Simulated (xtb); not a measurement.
# [CrBrO3]− ([CrO3Br]-) at GFN2-xTB

Aim: the vertical ionisation energy of [CrBrO3]− ([CrO3Br]-) at GFN2-xTB, from 2 runs. 

The results are computed with xtb 6.7.1.

4 further runs of the same task are left out: 4 set aside as unsound or not needed.

### 1 Starting point

[CrBrO3]− has 5 atoms, charge -1, and is taken as a singlet. SMILES: `[O]=[Cr-](=[O])(=[O])[Br]`. The shape comes from GFN2-xTB, which is rough for such elements, and wasn't checked as a minimum.

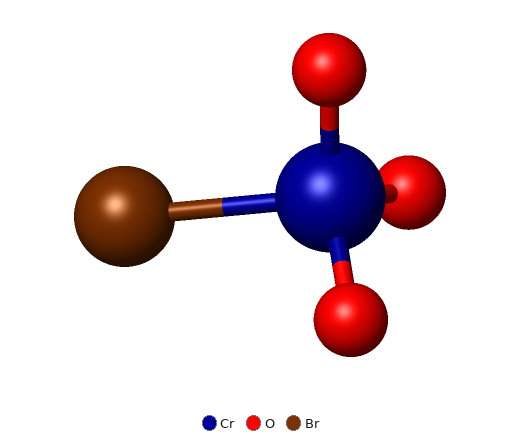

Viewed from a chosen angle; chromium blue, oxygen red, bromine brown.

### 2 Energy and forces at GFN2-xTB

coord reads:

```
$coord angs
     0.1133500     0.1961500     0.0818800  Cr
     0.0414900     0.0363800     1.6386600  O
     1.5509100     0.0634500    -0.5266600  O
    -0.7391200     1.3759200    -0.4976700  O
    -0.9666300    -1.6719100    -0.6962100  Br
$end
```

Run with:

```console
$ xtb coord --gfn2 --grad --chrg -1 | tee run.log
```

What it wrote:

```text
* xtb version 6.7.1
[...]
          :  # basis functions                  32          :
[...]
          :  # electrons                        32          :
[...]
          :  Hamiltonian                  GFN2-xTB          :
[...]
          :  net charge                         -1          :
          :  unpaired electrons                  0          :
[...]
   *** convergence criteria satisfied after 20 iterations ***
[...]
         ::                     SUMMARY                     ::
         :::::::::::::::::::::::::::::::::::::::::::::::::::::
         :: total energy             -18.661468198913 Eh    ::
         :: gradient norm              0.000137606357 Eh/a0 ::
         :: HOMO-LUMO gap              3.778956504027 eV    ::
         ::.................................................::
         :: SCC energy               -18.739457833047 Eh    ::
         :: -> isotropic ES            0.245157732430 Eh    ::
         :: -> anisotropic ES         -0.038371744588 Eh    ::
         :: -> anisotropic XC         -0.055329450454 Eh    ::
         :: -> dispersion             -0.004280991682 Eh    ::
         :: repulsion energy           0.077989634133 Eh    ::
         :: add. restraining           0.000000000000 Eh    ::
         :: total charge              -1.000000000000 e     ::
         :::::::::::::::::::::::::::::::::::::::::::::::::::::
[...]
        16        2.0000           -0.2768916              -7.5346 (HOMO)
        17                         -0.1380175              -3.7556 (LUMO)
[...]
     #   Z          covCN         q      C6AA      α(0)
     1  24 Cr       3.021     0.713   152.269    31.923
     2   8 O        0.742    -0.519    24.265     6.601
     3   8 O        0.742    -0.519    24.264     6.601
     4   8 O        0.742    -0.519    24.264     6.601
     5  35 Br       0.798    -0.157   188.992    22.164
[...]
     #   Z sym  total        # sym  WBO       # sym  WBO       # sym  WBO
 ---------------------------------------------------------------------------
     1  24 Cr   7.146 --     3 O    2.021     4 O    2.021     2 O    2.021
                             5 Br   1.082
     2   8 O    2.286 --     1 Cr   2.021     4 O    0.108     3 O    0.108
     3   8 O    2.286 --     1 Cr   2.021     2 O    0.108     4 O    0.108
     4   8 O    2.286 --     1 Cr   2.021     2 O    0.108     3 O    0.108
     5  35 Br   1.226 --     1 Cr   1.082
 ---------------------------------------------------------------------------
[...]
molecular dipole:
                 x           y           z       tot (Debye)
 q only:       -0.398      -0.688      -0.286
   full:        0.675       1.168       0.487       3.645
molecular quadrupole (traceless):
[...]
          | TOTAL ENERGY              -18.661468198913 Eh   |
          | GRADIENT NORM               0.000137606357 Eh/α |
          | HOMO-LUMO GAP               3.778956504027 eV   |
           -------------------------------------------------
[...]
```

Standard error:

```text
normal termination of xtb
```

Run time: 0.059 s. Hardware: 1 thread of Intel Xeon Platinum 8488C (Sapphire Rapids), shared host.

### 3 Doublet neutral CrBrO3 at the same level

mol.xyz reads:

```xyz
5
[CrO3Br]-
Cr     0.11335     0.19615     0.08188
O      0.04149     0.03638     1.63866
O      1.55091     0.06345    -0.52666
O     -0.73912     1.37592    -0.49767
Br    -0.96663    -1.67191    -0.69621
```

Run with:

```console
$ xtb mol.xyz -u 1 --grad --gfn2 > mol.out 2> xtb.err
```

What it wrote, cut to the lines that bear on the results:

```text
* xtb version 6.7.1
[...]
          :  # basis functions                  32          :
[...]
          :  # electrons                        31          :
[...]
          :  Hamiltonian                  GFN2-xTB          :
[...]
          :  net charge                          0          :
          :  unpaired electrons                  1          :
[...]
   *** convergence criteria satisfied after 27 iterations ***
[...]
         ::                     SUMMARY                     ::
         :::::::::::::::::::::::::::::::::::::::::::::::::::::
         :: total energy             -18.262069176409 Eh    ::
         :: gradient norm              0.009265506639 Eh/a0 ::
         :: HOMO-LUMO gap              3.826827601112 eV    ::
         ::.................................................::
         :: SCC energy               -18.340058810542 Eh    ::
         :: -> isotropic ES            0.095717176181 Eh    ::
         :: -> anisotropic ES         -0.013109856704 Eh    ::
         :: -> anisotropic XC         -0.026499346621 Eh    ::
         :: -> dispersion             -0.003812635161 Eh    ::
         :: repulsion energy           0.077989634133 Eh    ::
         :: add. restraining           0.000000000000 Eh    ::
         :: total charge               0.000000000195 e     ::
         :::::::::::::::::::::::::::::::::::::::::::::::::::::
[...]
        16        1.3891           -0.5189219             -14.1206 (HOMO)
        17                         -0.3782886             -10.2938 (LUMO)
[...]
molecular dipole:
                 x           y           z       tot (Debye)
 q only:       -0.653      -1.129      -0.470
   full:        0.066       0.115       0.048       0.359
molecular quadrupole (traceless):
[...]
          | TOTAL ENERGY              -18.262069176409 Eh   |
          | GRADIENT NORM               0.009265506639 Eh/α |
          | HOMO-LUMO GAP               3.826827601112 eV   |
           -------------------------------------------------
[...]
```

Standard error:

```text
normal termination of xtb
```

Run time: 0.046 s. Hardware: 1 thread of Intel Xeon Platinum 8488C (Sapphire Rapids), shared host.

### 4 What came out

Level: GFN2-xTB.

| quantity | value |
| --- | --- |
| singlet [CrBrO3]−: total energy | -18.66147 Eh |
| singlet [CrBrO3]−: HOMO energy | -7.53 eV |
| singlet [CrBrO3]−: LUMO energy | -3.76 eV |
| singlet [CrBrO3]−: HOMO–LUMO gap | 3.78 eV |
| singlet [CrBrO3]−: dispersion energy | -11.24 kJ/mol |
| singlet [CrBrO3]−: largest force on an atom | 0.005 eV/Å |
| singlet [CrBrO3]−: mean polarisability (D4 model) | 73.9 bohr³ |
| doublet neutral CrBrO3: total energy | -18.26207 Eh |
| doublet neutral CrBrO3: dipole moment | 0.36 D |
| doublet neutral CrBrO3: HOMO energy (partly filled) | -14.12 eV |
| doublet neutral CrBrO3: LUMO energy | -10.29 eV |
| doublet neutral CrBrO3: dispersion energy | -10.01 kJ/mol |
| doublet neutral CrBrO3: largest force on an atom | 0.252 eV/Å |
| doublet neutral CrBrO3: mean polarisability (D4 model) | 71.4 bohr³ |
| vertical detachment energy (to the doublet neutral) | 10.868 eV |

The vertical ionisation energy comes to 10.87 eV (251 kcal/mol). No empirical shift is applied, and without it xTB methods put this difference several eV too high. Mulliken charges (singlet [CrBrO3]−) run from -0.52 on O2 to +0.71 on Cr1. Mulliken charges (doublet neutral CrBrO3) run from -0.30 on O2 to +0.74 on Cr1.
